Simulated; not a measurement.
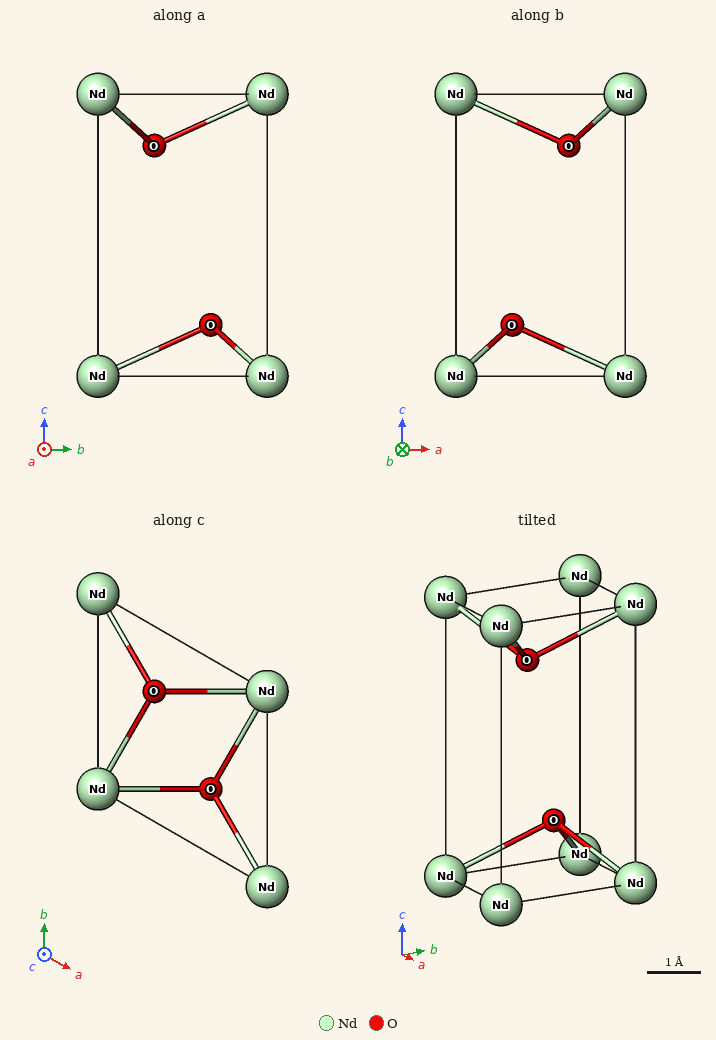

Drawn in the ball-and-stick manner and seen along the a axis, along the b axis, along the c axis and slightly off an axis. Thin lines show the conventional unit cell, with boundary atoms drawn in all their periodic places.

Lattice parameters: a = 3.694 Å, b = 3.694 Å, c = 5.336 Å, α = 90.00°, β = 90.00°, γ = 120.00°. Put a along x and b in the xy plane.

> Transcribe the picture into a POSCAR file, with free fractional coordinates to two decimals.

```
Nd O
1.0
     3.694    0.000    0.000
    -1.847    3.199    0.000
     0.000    0.000    5.336
Nd O
1 2
Direct
  0.00 0.00 0.00
  0.3333 0.6667 0.18
  0.6667 0.3333 0.82
```

It goes back to a structure type filled with these elements by a generator (whether the compound takes this form wasn't checked). It was relaxed at fixed volume with DFT PBE+U, scalar-relativistic, plane waves, PAW.

The PBE+U fixed-volume relaxation behind this (3 atoms in its input) took 58 s on 2 threads of Arm Neoverse V1, with a peak memory of 0.51 GiB. The host was shared, so the time is rough. The program was a development build.
